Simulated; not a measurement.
Atomic calculation for No

- system: a free No atom in the configuration [Rn] 5f12 7s2 7p2 (open shells shared over both j by 2j + 1).
- method: Dirac Kohn-Sham, PBE, spin-unpolarised, spherical densities, finite nucleus (the in-house radial solver)

**The input**
```
Z 102
configuration [Rn] 5f12 7s2 7p2
relativity Dirac
functional pbe,pbe
spin unpolarised
j_filling average
nucleus finite rms 5.8989 fm
c 137.035999084
```

Energies in input and log are in hartree, lengths in bohr (the nuclear radius in fm).

Hardware: 1 CPU thread, shared host.

**Output**
```
1s1/2   1   2.0000       -5493.46412224
2s1/2   1   2.0000       -1069.15445960
2p1/2   1   2.0000       -1036.59052178
2p3/2   1   4.0000        -798.23982195
3s1/2   1   2.0000        -278.80931649
3p1/2   1   2.0000        -263.46589555
3p3/2   1   4.0000        -207.08624613
3d3/2   1   4.0000        -182.97515209
3d5/2   1   6.0000        -172.31731746
4s1/2   1   2.0000         -75.46905299
4p1/2   1   2.0000         -68.24453483
4p3/2   1   4.0000         -52.80283622
4d3/2   1   4.0000         -41.42691621
4d5/2   1   6.0000         -38.71841363
4f5/2   1   6.0000         -23.72986005
4f7/2   1   8.0000         -22.96845071
5s1/2   1   2.0000         -17.91632331
5p1/2   1   2.0000         -14.88363257
5p3/2   1   4.0000         -10.80983124
5d3/2   1   4.0000          -6.37019678
5d5/2   1   6.0000          -5.76902905
5f5/2   1   5.1429          -0.83950025
5f7/2   1   6.8571          -0.74509362
6s1/2   1   2.0000          -2.85553649
6p1/2   1   2.0000          -1.91428424
6p3/2   1   4.0000          -1.23568971
7s1/2   1   2.0000          -0.30894463
7p1/2   1   0.6667          -0.14598214
7p3/2   1   1.3333          -0.09084303
Etot -36758.876305988895
Ekin 48011.26315628333
Encl -97640.08348867123
Eh 13452.272878870323
Exc -582.3288524713175
err 8.053306518726631e-10
it 15
```

**Slater integrals of the outer shells (hartree)**

```tsv
integral	value
F0(7p3/2,7p3/2)	0.1882
F2(7p3/2,7p3/2)	0.1016
F0(7p3/2,7p1/2)	0.2052
F2(7p3/2,7p1/2)	0.1069
G0(7p3/2,7p1/2)	0.1844
G2(7p3/2,7p1/2)	0.1013
F0(7p3/2,7s1/2)	0.2198
G1(7p3/2,7s1/2)	0.1026
```

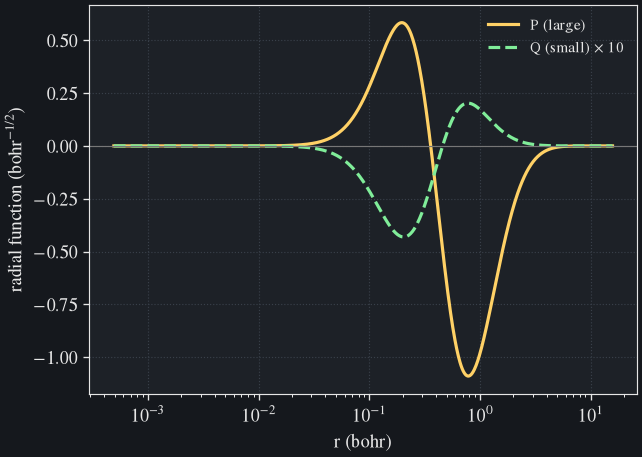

Figure 1. The large and small radial components of one occupied spinor. It is 5f7/2. The spinor has κ = −4: the large component has l = 3 and 1 radial node (r = 0.359 bohr), the small one has l = 4. The small component carries 0.060 % of the norm; ⟨r⟩ = 0.999 bohr and the eigenvalue is −20.3 eV. The nodes of P give n − l − 1 and its extent picks the shell; Q has as many nodes as P for κ < 0 and one more for κ > 0.

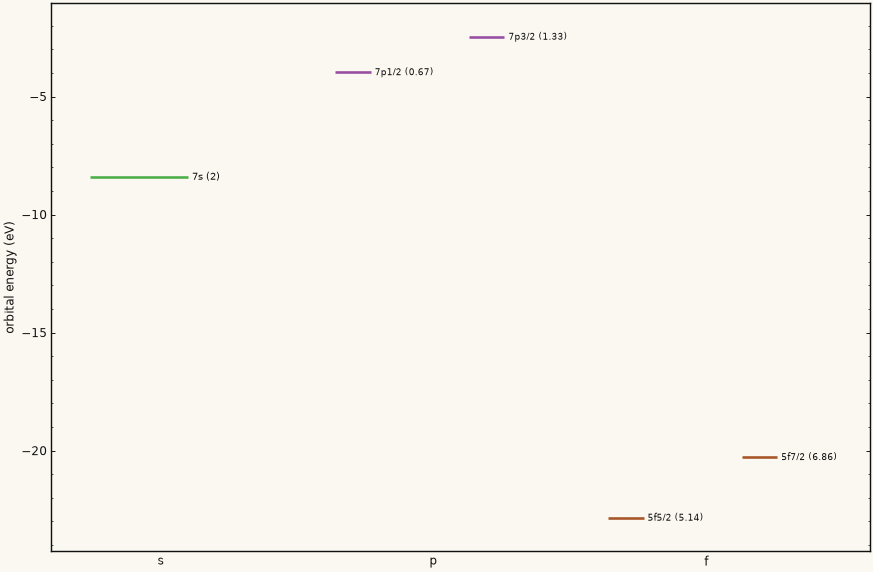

Figure 2. The outer levels are drawn (occupations in brackets, the lower j at the left of each column). The highest occupied level is 7p3/2 at −2.47 eV. From the top down the occupied levels run 7p3/2 (−2.47 eV), 7p1/2 (−3.97 eV), 7s (−8.41 eV), 5f7/2 (−20.3 eV), 5f5/2 (−22.8 eV). Spin-orbit splittings: 7p 1.50 eV, 5f 2.57 eV. The open 5f shell lies under a filled one.

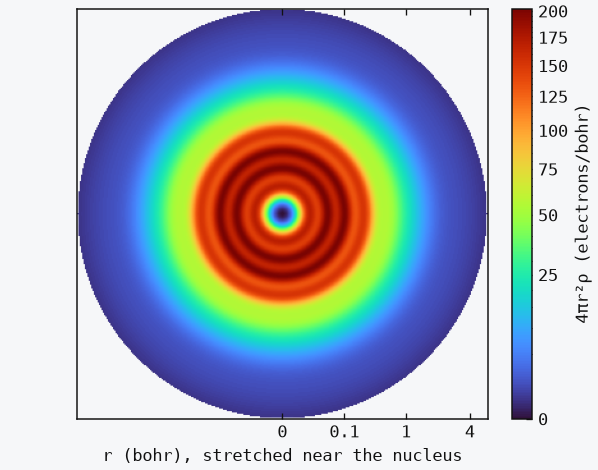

Figure 3. The radial density 4πr²ρ as a disc about the nucleus, with the radius drawn as r to the power 0.3. There are 4 maxima, at r = 0.00712, 0.0359, 0.102 and 0.247 bohr, parted by minima at 0.0155, 0.0633 and 0.178 bohr, inside which lie 2.1, 10.7 and 30.2 electrons. The configuration has 7 principal shells, so not every shell has a maximum of its own.

**Results in brief**

```
                       quantity                value
                        outcome            converged
                   total energy  −36758.8763 hartree
                 kinetic energy   48011.2632 hartree
        electron–nucleus energy  −97640.0835 hartree
                 Hartree energy   13452.2729 hartree
    exchange–correlation energy  −582.328852 hartree
radius at density 0.001 e/bohr³            5.53 bohr
                 SCF iterations                   15
```

The run behind this took 0.18 s of wall time on one thread (processor not recorded).
